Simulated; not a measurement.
# TaF: one candidate structure

Aim: relax TaF from this start, caesium chloride type (Pm-3m, No. 221), and see where it ends.

Program: an electronic-structure code. Level of theory: DFT PBE, scalar-relativistic, plane waves, PAW. These are calculated values, not measurements.

3 further runs of the same task are left out: 3 set aside as unsound or not needed.

## 1. The starting structure

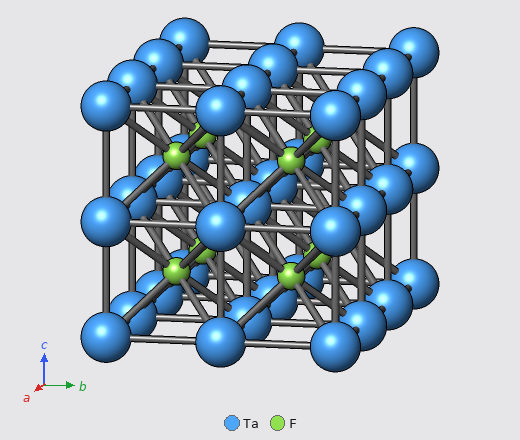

Start, viewed slightly off an axis; tantalum blue, fluorine green. 3×2×2 cells are drawn. Atoms on the faces are drawn again on the opposite ones.

As a file:

```xyz
2
Lattice="3.0374 0.0000 0.0000 0.0000 3.0374 0.0000 0.0000 0.0000 3.0374" Properties=species:S:1:pos:R:3 pbc="T T T"
Ta    0.0000    0.0000    0.0000
F     1.5187    1.5187    1.5187
```

This is candidate A: caesium chloride type (Pm-3m, No. 221).

## 2. Quick check of gap, pressure and forces (candidate A)

File input.yaml:

```yaml
crystal:
  lattice:
    - [3.0373546484, 0.0, 0.0]
    - [0.0, 3.0373546484, 0.0]
    - [0.0, 0.0, 3.0373546484]
  atoms:
    - { symbol: Ta, position: [0.0, 0.0, 0.0] }
    - { symbol: F, position: [0.5, 0.5, 0.5] }
basis:
  ecutwfc: 420
kpoints:
  mp_grid: { grid: [6, 6, 6] }
hamiltonian:
  xc: pbe
scf:
  occupations: { method: gaussian, width: 0.1 }
  lower_state_search: "off"
output:
  forces: true
  stress: true
  eigenvalues: true
```

On the command line:

```sh
dft run input.yaml --threads 1 --pin off --max-ram 2560MiB --backend cpu --events-out ev --progress --plain --runs-dir out
```

The log of the run:

```text
[... 31 lines left out ...]
SCF 1 converged in 6 iterations: F = -10737.863705 eV  dr2 = 2.85e-9
SCF converged after 6 iterations
Free energy (F): -10737.863705 eV
Harris-Foulkes:  -10737.863705 eV  (|F-HF|=4.86e-10)
Internal energy: -10737.854206 eV  (E = F + TS)
E sigma→0 (E₀):  -10737.858956 eV
Entropy (-TS):   -0.009499 eV (-4.750 meV/atom)
Fermi energy:    15.224323 eV
--- Per-component energies (eV) ---
  E_band       = -148.178581
  E_kinetic    = 569.767261
  E_local      = -1057.294612  (includes V_loc(G=0)·N_el)
  E_nonlocal   = 87.416939
  E_hartree    = 366.258683
  E_xc         = -296.414476
  E_vxc        = -303.972770  (∫ρ·V_xc dr)
  E_paw        = -8595.439816  (= ΣΔE_a)
  E_vpaw       = -176.616367  (= ΣTr[D̂ρ^β])
  E_aug_tail   = 0.002235  (compensation charges beyond the density's cutoff)
  E_ewald      = -1812.150421
  E_smearing   = -0.009499  (= −TS)
  E_closure    = 0.000000  (closes the sum)
  Σ components = -10737.863705   (vs F -10737.863705, Δ=0.00e0)
--- Forces (eV/Å), atoms counted from 1 ---
  atom   1  Ta    -0.00000000     0.00000000     0.00000000
  atom   2  F      0.00000000    -0.00000000    -0.00000000
  max |Σ_I F_I| component: 3.94e-30 eV/Å
--- Stress (GPa, compression-positive) ---
        0.493582       0.000000       0.000000
       -0.000000       0.493582       0.000000
        0.000000       0.000000       0.493582
  P = ⅓ Tr σ = 0.4936 GPa (4.936 kbar)
--- Band table (eV; the first three rows and the last of 20) ---
  k-point 0: bands = ["-53.6635", "-19.9250", "-19.9250", "-19.9250", "-10.6545", "8.4264", "8.4264", "8.4264", "10.7540", "12.2340", "12.2340", "18.2194", "18.2194", "18.2194"]
  k-point 1: bands = ["-53.6577", "-20.0504", "-19.9147", "-19.9147", "-10.5768", "7.4489", "8.3675", "8.3675", "11.9913", "12.4052", "13.1008", "17.8997", "17.8997", "18.2938"]
  k-point 2: bands = ["-53.6461", "-20.2928", "-19.8940", "-19.8940", "-10.4229", "6.2689", "8.2443", "8.2443", "12.7812", "13.9278", "15.3133", "17.3802", "17.3802", "18.4477"]
  k-point 19: bands = ["-53.5951", "-20.2712", "-20.2712", "-20.2712", "-10.1784", "6.5755", "6.5755", "6.5755", "16.1164", "16.1164", "16.1164", "20.1700", "20.1700", "21.2791"]
```

Run time: 0.67 s. Hardware: 1 thread of Arm Neoverse V2, shared host; peak memory 0.26 GiB.

Read-out: pressure 0.5 GPa, largest force 0.00 eV/Å, gap on this mesh none (metal). By this gap the next run takes a mesh of 18×18×18.

## 3. Full relaxation (candidate A)

Changes to input.yaml since step 2:

```diff
@@ -11,3 +11,3 @@
 kpoints:
-  mp_grid: { grid: [6, 6, 6] }
+  mp_grid: { grid: [18, 18, 18] }
 hamiltonian:
@@ -16,3 +16,2 @@
   occupations: { method: gaussian, width: 0.1 }
-  lower_state_search: "off"
 output:
@@ -21 +20,6 @@
   eigenvalues: true
+relax:
+  adjacent_minimum: "off"
+  f_tol: 0.01
+  max_steps: 80
+  cell: { stress_tol: 0.05 }
```

On the command line:

```sh
dft run input.yaml --threads 1 --pin off --max-ram 2560MiB --backend cpu --events-out ev --progress --plain --runs-dir out
```

The log of the run:

```text
Warning: RAYON_NUM_THREADS=1 ignored (pool sized by the plan → 1); use --threads N
Engine: dft, aarch64-unknown-linux-gnu
Pseudopotentials: kind: paw
Pseudopotential: Ta, paw, valence charge 13, recommended cutoff 420 eV (normal), Ta.paw
Pseudopotential: F, paw, valence charge 7, recommended cutoff 420 eV (normal), F.paw
Functional definition: PBE
  parameter kappa = 0.804
  parameter beta = 0.06672455060314922
  exchange = pbe_x(kappa = kappa, mu = beta*pi^2/3)
  correlation = pbe_c(beta = beta)
Crystal: 2 atoms, lattice volume = 28.021 Å³
Basis set: ecut = 420 eV, 515 PW (Γ), exchange–correlation on 48×48×48 points (8 copies of the dense FFT grid, shifted against one another)
Bands: 14, of which v1, the nominal top of the filled ones, is band 10 counted from 1 (9 counted from 0)
Symmetry: 48 space group operations
Space group: Pm-3m (ITA 221), of the structure as read, at distance tolerance 3.0e-5 Å
k-points: 220 of 5832
Non-local potential: Ta, projectors of the file, l = 0: 3, l = 1: 2, l = 2: 2, l = 3: 1
Non-local potential: F, projectors of the file, l = 0: 2, l = 1: 2, l = 2: 1
PAW form: soft (Blöchl's): semilocal exchange-correlation on the pseudo side does not see the compensation charge
PAW one-centre angular grid: Ta, 590 points (default); XC on 64 Gauss nodes
PAW one-centre angular grid: F, 110 points (default); XC on 64 Gauss nodes
Initial density: superposition of atomic densities (neutral atoms: chi_scale 0, normalization atom), corrected by the library's trained network
Initial wavefunctions: pseudopotential atomic-orbital guess
Functional: x = pbe(κ = 0.804, μ = 0.2195149727645171), c = pbe(β = 0.06672455060314922)
SCF iter   1: F=—  HF=-10737.820027 eV  |F-HF|=—  |Δ(HF+E_count)|=         —  Δρ=9.91e-3  dr2=1.90e-2  ethr=1.77e-3  ⟨swp⟩=5.2  Hψ=14892  notcnv=0
preconditioner: auto → none  [metal: Δε(μ)=0.014 eV  Ē_g=7.299 eV  σ=0.100 eV  W_gap=0.08  n_scr=6 (ndim 8)  ℏωp=22.2 eV  f_vac=0.000  D(μ)=0.96/eV (n_scr^D=6)  sad-step TF]
SCF iter   2: F=—  HF=-10737.818430 eV  |F-HF|=—  |Δ(HF+E_count)|=   1.60e-3  Δρ=6.19e-3  dr2=8.73e-3  ethr=9.48e-5  ⟨swp⟩=1.2  Hψ=5055  notcnv=0
SCF iter   3: F=—  HF=-10737.817229 eV  |F-HF|=—  |Δ(HF+E_count)|=   1.20e-3  Δρ=9.07e-4  dr2=2.02e-4  ethr=4.36e-5  ⟨swp⟩=2.3  Hψ=4066  notcnv=0
SCF iter   4: F=—  HF=-10737.817187 eV  |F-HF|=—  |Δ(HF+E_count)|=   4.19e-5  Δρ=2.07e-4  dr2=7.66e-6  ethr=1.01e-6  ⟨swp⟩=2.0  Hψ=4249  notcnv=0
SCF iter   5: F=—  HF=-10737.817182 eV  |F-HF|=—  |Δ(HF+E_count)|=   4.69e-6  Δρ=2.23e-5  dr2=1.33e-7  ethr=3.83e-8  ⟨swp⟩=2.2  Hψ=4178  notcnv=0
SCF iter   6: F=-10737.817182 eV  HF=-10737.817182 eV  |F-HF|=2.21e-9  |Δ(HF+E_count)|=   4.81e-8  Δρ=4.56e-6  dr2=3.96e-9  ethr=5.00e-10  ⟨swp⟩=5.4  Hψ=13744  notcnv=0
SCF 1 converged in 6 iterations: F = -10737.817182 eV  dr2 = 3.96e-9
relax step   1: F+E_penalty+E_count = -10737.81718204 eV  Δ(F+E_penalty+E_count) = +0.000e0 eV  max|allowed force component| = 4.063e-29 eV/Å  Δτ_max = 0.0000 Å  P = +0.376 GPa  Ω = 28.021 Å³  (6 SCF iters, dr2 threshold 1.00e-7 eV, accepted)
Crystal: 2 atoms, lattice volume = 28.192 Å³
Initial density: handed on by an earlier stage of this run
Initial wavefunctions: those handed on with the density
iter 1 solved again at ethr=5.38e-6 eV; its pass at ethr=3.10e-3 eV (dr2=1.08e-3 eV) is discarded
SCF iter   1: F=—  HF=-10737.816921 eV  |F-HF|=—  |Δ(HF+E_count)|=         —  Δρ=1.70e-3  dr2=1.12e-3  ethr=5.38e-6  ⟨swp⟩=1.0  Hψ=15458  notcnv=0
preconditioner: auto → none  [metal: Δε(μ)=0.016 eV  Ē_g=7.226 eV  σ=0.100 eV  W_gap=0.09  n_scr=6 (ndim 8)  ℏωp=22.1 eV  f_vac=0.000  D(μ)=0.96/eV (n_scr^D=6)]
SCF iter   2: F=—  HF=-10737.816684 eV  |F-HF|=—  |Δ(HF+E_count)|=   2.36e-4  Δρ=5.78e-4  dr2=1.67e-4  ethr=5.38e-6  ⟨swp⟩=1.2  Hψ=3202  notcnv=0
SCF iter   3: F=—  HF=-10737.816627 eV  |F-HF|=—  |Δ(HF+E_count)|=   5.76e-5  Δρ=8.78e-5  dr2=3.00e-6  ethr=8.37e-7  ⟨swp⟩=1.9  Hψ=3410  notcnv=0
iter 4 did not close the SCF: its close was put off for the readings that it lacked (scf_convergence_deferred on its scf_iter line)
SCF iter   4: F=-10737.816626 eV  HF=-10737.816626 eV  |F-HF|=3.07e-9  |Δ(HF+E_count)|=   6.95e-7  Δρ=1.30e-5  dr2=2.01e-8  ethr=1.50e-8  ⟨swp⟩=2.2  Hψ=3939  notcnv=0
iter 5 did not close the SCF: its close was put off for the readings that it lacked (scf_convergence_deferred on its scf_iter line)
SCF iter   5: F=-10737.816626 eV  HF=-10737.816626 eV  |F-HF|=7.68e-10  |Δ(HF+E_count)|=   4.45e-9  Δρ=3.74e-6  dr2=9.09e-10  ethr=1.00e-10  ⟨swp⟩=2.4  Hψ=5234  notcnv=0
SCF iter   6: F=-10737.816626 eV  HF=-10737.816626 eV  |F-HF|=3.64e-12  |Δ(HF+E_count)|=  8.64e-10  Δρ=1.04e-7  dr2=3.19e-12  ethr=4.54e-12  ⟨swp⟩=1.2  Hψ=8313  notcnv=0
SCF 2 converged in 6 iterations: F = -10737.816626 eV  dr2 = 3.19e-12
relax step   2: F+E_penalty+E_count = -10737.81662605 eV  Δ(F+E_penalty+E_count) = +5.560e-4 eV  max|allowed force component| = 6.870e-30 eV/Å  Δτ_max = 0.0000 Å  P = -0.513 GPa  Ω = 28.192 Å³  energy of the carried Pulay correction = -4.808e-4 eV  (6 SCF iters, dr2 threshold 2.00e-7 eV, rejected (line search))
Crystal: 2 atoms, lattice volume = 28.093 Å³
iter 1 solved again at ethr=1.81e-6 eV; its pass at ethr=3.10e-3 eV (dr2=3.63e-4 eV) is discarded
SCF iter   1: F=—  HF=-10737.817164 eV  |F-HF|=—  |Δ(HF+E_count)|=         —  Δρ=9.84e-4  dr2=3.73e-4  ethr=1.81e-6  ⟨swp⟩=1.0  Hψ=15427  notcnv=0
preconditioner: auto → none  [metal: Δε(μ)=0.014 eV  Ē_g=7.216 eV  σ=0.100 eV  W_gap=0.08  n_scr=6 (ndim 8)  ℏωp=22.2 eV  f_vac=0.000  D(μ)=0.96/eV (n_scr^D=6)]
SCF iter   2: F=—  HF=-10737.817087 eV  |F-HF|=—  |Δ(HF+E_count)|=   7.80e-5  Δρ=3.38e-4  dr2=5.69e-5  ethr=1.81e-6  ⟨swp⟩=1.2  Hψ=3149  notcnv=0
SCF iter   3: F=—  HF=-10737.817063 eV  |F-HF|=—  |Δ(HF+E_count)|=   2.31e-5  Δρ=5.16e-5  dr2=1.04e-6  ethr=2.84e-7  ⟨swp⟩=1.9  Hψ=3403  notcnv=0
SCF iter   4: F=—  HF=-10737.817063 eV  |F-HF|=—  |Δ(HF+E_count)|=   6.19e-7  Δρ=7.38e-6  dr2=6.56e-9  ethr=5.19e-9  ⟨swp⟩=2.1  Hψ=3891  notcnv=0
SCF iter   5: F=—  HF=-10737.817063 eV  |F-HF|=—  |Δ(HF+E_count)|=   1.55e-9  Δρ=2.17e-6  dr2=3.06e-10  ethr=3.28e-11  ⟨swp⟩=2.1  Hψ=4919  notcnv=0
SCF iter   6: F=-10737.817063 eV  HF=-10737.817063 eV  |F-HF|=5.46e-12  |Δ(HF+E_count)|=  2.87e-10  Δρ=6.54e-8  dr2=1.05e-12  ethr=1.00e-12  ⟨swp⟩=6.0  Hψ=12898  notcnv=0
SCF 3 converged in 6 iterations: F = -10737.817063 eV  dr2 = 1.05e-12
relax step   3: F+E_penalty+E_count = -10737.81706278 eV  Δ(F+E_penalty+E_count) = +1.193e-4 eV  max|allowed force component| = 9.696e-31 eV/Å  Δτ_max = 0.0000 Å  P = -0.002 GPa  Ω = 28.093 Å³  energy of the carried Pulay correction = -2.029e-4 eV  (6 SCF iters, accepted)
Initial wavefunctions: pseudopotential atomic-orbital guess (no wavefunctions were taken with the density)
iter 1 solved again at ethr=5.31e-8 eV; its pass at ethr=3.10e-3 eV (dr2=1.06e-5 eV) is discarded
SCF iter   1: F=—  HF=-10737.817247 eV  |F-HF|=—  |Δ(HF+E_count)|=         —  Δρ=2.06e-5  dr2=1.77e-8  ethr=5.31e-8  ⟨swp⟩=3.0  Hψ=23573  notcnv=0
preconditioner: auto → none  [metal: Δε(μ)=0.016 eV  Ē_g=7.230 eV  σ=0.100 eV  W_gap=0.09  n_scr=6 (ndim 8)  ℏωp=22.2 eV  f_vac=0.000  D(μ)=0.96/eV (n_scr^D=6)]
SCF iter   2: F=—  HF=-10737.817242 eV  |F-HF|=—  |Δ(HF+E_count)|=   4.95e-6  Δρ=8.26e-6  dr2=2.32e-9  ethr=8.87e-11  ⟨swp⟩=2.1  Hψ=4978  notcnv=0
SCF iter   3: F=—  HF=-10737.817242 eV  |F-HF|=—  |Δ(HF+E_count)|=   3.32e-9  Δρ=1.69e-6  dr2=1.04e-10  ethr=1.16e-11  ⟨swp⟩=2.0  Hψ=4031  notcnv=0
iter 4 did not close the SCF: its close was put off for the readings that it lacked (scf_convergence_deferred on its scf_iter line)
SCF iter   4: F=-10737.817242 eV  HF=-10737.817242 eV  |F-HF|=0.00e0  |Δ(HF+E_count)|=  2.15e-10  Δρ=1.45e-7  dr2=1.41e-12  ethr=1.00e-12  ⟨swp⟩=2.0  Hψ=4050  notcnv=0
iter 5 did not close the SCF: its close was put off for the readings that it lacked (scf_convergence_deferred on its scf_iter line)
SCF iter   5: F=-10737.817242 eV  HF=-10737.817242 eV  |F-HF|=3.64e-12  |Δ(HF+E_count)|=  3.64e-12  Δρ=3.08e-8  dr2=1.52e-13  ethr=1.00e-12  ⟨swp⟩=1.0  Hψ=3080  notcnv=0
iter 6 did not close the SCF: its close was put off for the readings that it lacked (scf_convergence_deferred on its scf_iter line)
SCF iter   6: F=-10737.817242 eV  HF=-10737.817242 eV  |F-HF|=7.28e-12  |Δ(HF+E_count)|=  3.64e-12  Δρ=2.70e-9  dr2=1.35e-15  ethr=1.00e-12  ⟨swp⟩=1.0  Hψ=3080  notcnv=0
iter 7 did not close the SCF: its close was put off for the readings that it lacked (scf_convergence_deferred on its scf_iter line)
SCF iter   7: F=-10737.817242 eV  HF=-10737.817242 eV  |F-HF|=5.46e-12  |Δ(HF+E_count)|=    0.00e0  Δρ=3.46e-10  dr2=1.76e-17  ethr=1.00e-12  ⟨swp⟩=1.0  Hψ=3080  notcnv=0
SCF iter   8: F=-10737.817242 eV  HF=-10737.817242 eV  |F-HF|=7.28e-12  |Δ(HF+E_count)|=    0.00e0  Δρ=1.32e-10  dr2=3.70e-18  ethr=1.00e-12  ⟨swp⟩=2.0  Hψ=7457  notcnv=0
SCF 4 converged in 8 iterations: F = -10737.817242 eV  dr2 = 3.70e-18
relax step   4: F+E_penalty+E_count = -10737.81724174 eV  Δ(F+E_penalty+E_count) = -1.790e-4 eV  max|allowed force component| = 4.240e-30 eV/Å  Δτ_max = 0.0000 Å  P = +0.014 GPa  Ω = 28.093 Å³  stress off target by 1.42e-2 GPa  SCF on the basis re-selected at this cell (its energy is not comparable with the rows above)  (8 SCF iters)
basis re-selected at this cell: Δ(F+E_penalty+E_count) = -1.790e-4 eV, ΔP = +0.016 GPa vs the last step (what re-selecting the basis moved, of the pressure what is left beyond the Pulay correction that the steps carried, after the strain that the cell walked since its last selection, with what the two solves' SCF thresholds leave and, on support functions, any second-order correction that the steps lacked; it is no measure of the basis error at this ecutwfc). This SCF's stress stands 1.42e-2 GPa from its target on what of the cell is left free (relax.cell.stress_tol is 5.00e-2 GPa) and its largest allowed force component is 4.24e-30 eV/Å (relax.f_tol is 1.00e-2 eV/Å): within both
SCF converged after 8 iterations
Free energy (F): -10737.817242 eV
Harris-Foulkes:  -10737.817242 eV  (|F-HF|=7.28e-12)
Internal energy: -10737.812434 eV  (E = F + TS)
E sigma→0 (E₀):  -10737.814838 eV
Entropy (-TS):   -0.004807 eV (-2.404 meV/atom)
Fermi energy:    15.080924 eV
--- Per-component energies (eV) ---
  E_band       = -149.242241
  E_kinetic    = 570.014889
  E_local      = -1059.246909  (includes V_loc(G=0)·N_el)
  E_nonlocal   = 87.136599
  E_hartree    = 366.753676
  E_xc         = -296.453682
  E_vxc        = -304.013562  (∫ρ·V_xc dr)
  E_paw        = -8595.414459  (= ΣΔE_a)
  E_vpaw       = -176.642840  (= ΣTr[D̂ρ^β])
  E_aug_tail   = 0.002231  (compensation charges beyond the density's cutoff)
  E_ewald      = -1810.604778
  E_smearing   = -0.004807  (= −TS)
  E_closure    = -0.000000  (closes the sum)
  Σ components = -10737.817242   (vs F -10737.817242, Δ=0.00e0)
--- Forces (eV/Å), atoms counted from 1 ---
  atom   1  Ta     0.00000000    -0.00000000    -0.00000000
  atom   2  F     -0.00000000    -0.00000000     0.00000000
  max |Σ_I F_I| component: 8.35e-30 eV/Å
--- Stress (GPa, compression-positive) ---
        0.014165      -0.000000       0.000000
       -0.000000       0.014165      -0.000000
        0.000000      -0.000000       0.014165
  P = ⅓ Tr σ = 0.0142 GPa (0.142 kbar)
--- Band table (eV; the first three rows and the last of 220) ---
  k-point 0: bands = ["-53.6887", "-19.9540", "-19.9540", "-19.9540", "-10.7500", "8.3283", "8.3283", "8.3283", "10.6993", "12.2069", "12.2069", "18.1779", "18.1779", "18.1779"]
  k-point 1: bands = ["-53.6880", "-19.9692", "-19.9528", "-19.9528", "-10.7407", "8.1738", "8.3212", "8.3212", "10.8753", "12.2270", "12.3122", "18.1364", "18.1364", "18.1867"]
  k-point 2: bands = ["-53.6860", "-20.0126", "-19.9492", "-19.9492", "-10.7141", "7.8088", "8.3013", "8.3013", "11.3208", "12.2857", "12.6113", "18.0212", "18.0212", "18.2124"]
  k-point 219: bands = ["-53.6210", "-20.2976", "-20.2976", "-20.2976", "-10.2802", "6.5029", "6.5029", "6.5029", "16.0505", "16.0505", "16.0505", "20.1218", "20.1218", "21.2194"]
--- Relaxed structure (3 steps of the walk, 2 accepted, 1 SCFs on fresh bases) ---
  F+E_penalty+E_count = -10737.81724174 eV   max|allowed force component| = 4.240e-30 eV/Å   (the final SCF, on the basis selected at the relaxed cell)
  cell:  # Å, volume = 28.0930 Å³
    - [3.0399475205575612, -9.62964972193618e-35, 0.0]
    - [-9.62964972193618e-35, 3.0399475205575612, 4.012354050806741e-36]
    - [0.0, 4.012354050806741e-36, 3.0399475205575612]
  atoms:
    - { symbol: Ta, position: [-1.2254739655850045e-46, -9.611560514392191e-48, -7.208670385794144e-48] }
    - { symbol: F, position: [0.5, 0.5, 0.5] }
```

Run time: 19 s. Hardware: 1 thread of Arm Neoverse V2, shared host; peak memory 0.37 GiB.

Step by step:

```csv
step,E - E(step 1) (eV/cell),largest force component (eV/Å),pressure (GPa),volume (Å³)
1,0.0000,0.0000,0.38,28.02
2,0.0006,0.0000,-0.51,28.19
3,0.0001,0.0000,0.00,28.09
4,-0.0001,0.0000,0.01,28.09
```

Step 1 is the start. Step 4 repeats the geometry before it on a plane-wave basis chosen anew for that cell, so its energy need not be comparable with the rows above. Step 2 was tried and not accepted.

|  | before | after | change |
| --- | --- | --- | --- |
| a (Å) | 3.037 | 3.040 | +0.1 % |
| b (Å) | 3.037 | 3.040 | +0.1 % |
| c (Å) | 3.037 | 3.040 | +0.1 % |
| volume (Å³/atom) | 14.01 | 14.05 | +0.3 % |
| shortest distance (Å) | 2.630 | 2.633 | +0.1 % |
| space group (0.01 Å) | Pm-3m | Pm-3m | same |

Forces and stress were held to the start's 48 operations: a distortion of lower symmetry was not tested.

[end of part 1 of 2]
